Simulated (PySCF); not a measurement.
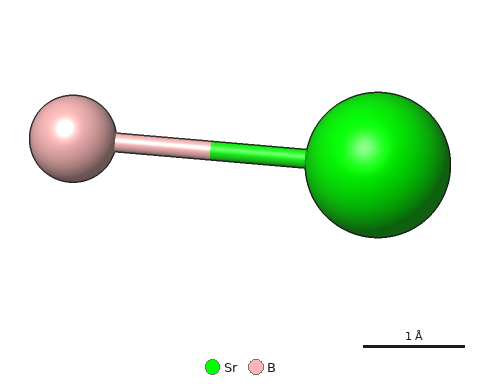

A diatomic species, drawn at its PBE/3-21G (UKS) bond length. Charge 0, doublet. Singly occupied orbitals: π↑. Program: PySCF 2.14.0; non-relativistic.

Give the equilibrium distance, the harmonic wavenumber and the dissociation energy to ground-configuration atoms with B3LYP/3-21G (UKS); PBE/3-21G (UKS).

The species is SrB.

| level | r_e (Å) | ω_e (cm⁻¹) | D_e (eV) |
| --- | --- | --- | --- |
| B3LYP/3-21G (UKS) | 3.091 | 209 | 0.47 |
| PBE/3-21G (UKS) | 3.043 | 237 | 0.78 |

The determinant isn't a pure spin state (⟨S²⟩ up to 0.99).
